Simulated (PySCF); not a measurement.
InBr (charge +1, doublet)

| atom | x (Å) | y (Å) | z (Å) |
| --- | --- | --- | --- |
| In | 0.0000 | 0.0000 | -1.0065 |
| Br | 0.0000 | 0.0000 | 1.4655 |

Core potentials replace the inner electrons of In.

Computed with PySCF, PBE0/def2-TZVPPD, non-relativistic Hamiltonian with scalar-relativistic core potentials where named, at a bond length of 2.472 Å.

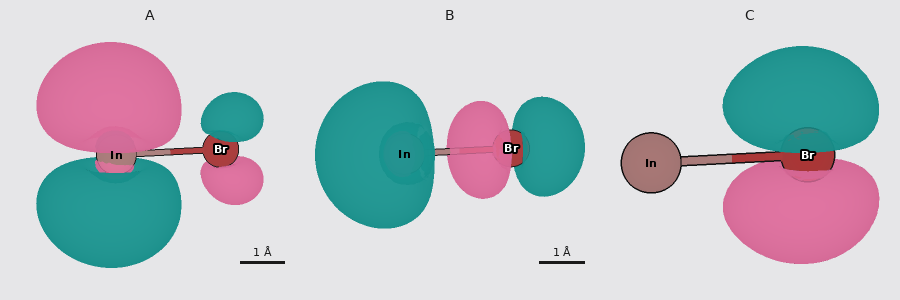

Figure 1. Three frontier α-spin orbitals, each drawn at the value that holds 80 % of its norm (teal and pink are the two phases), in no order; of a degenerate pair one member is drawn.

> Name the orbitals and rank them from lowest to highest energy.

Orbital C: π, occupied in this spin, −14.31 eV; mainly on Br (95 %).
Orbital B: σ, occupied in this spin, −14.13 eV; shared between the atoms (In 60 %, Br 40 %).
Orbital A: π, empty in this spin, −7.71 eV; mainly on In (95 %).

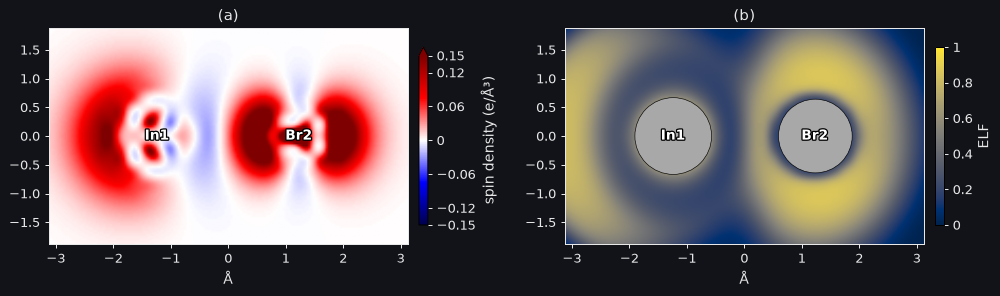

Figure 2. (a) spin density; (b) ELF on a plane that holds the molecular axis. Grey discs cover the atomic cores in the ELF map.

> What does the map show?

- The plane passes through In and Br nuclei.
- In–Br (2.47 Å): the ELF peaks at about 0.65 in the valence shell of Br, 1.0 Å from its nucleus, and drops to about 0.20 between the two atoms.
- The ELF also peaks beside Br2, away from the bonds: non-bonding electrons, paired or unpaired.
- The unpaired spin (1 electron) lies mostly on In1 (about 0.6) and Br2 (about 0.4), in electrons by Hirshfeld's partition.

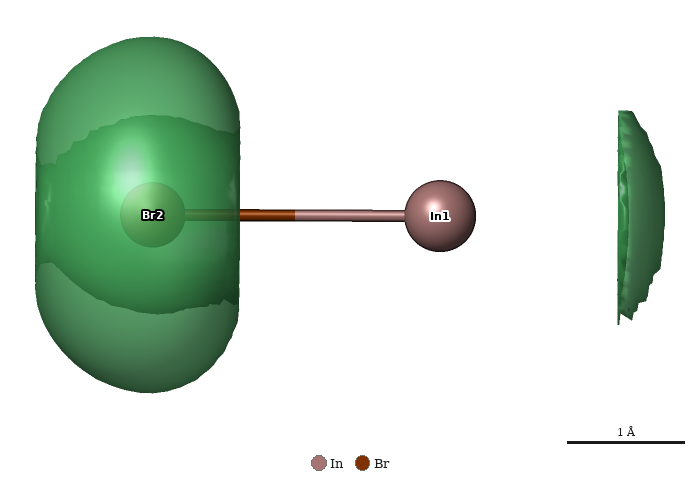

Figure 3. Isosurface of the electron localisation function at 0.75 (green), seen from one side. Only the valence region is drawn (cores and ρ < 0.01 e/Å³ removed).

> What do the ELF domains correspond to?

At this value the surface marks out one lobe on In, pointing away from the bonds (non-bonding electrons) and one region wrapped around Br (its valence shell).
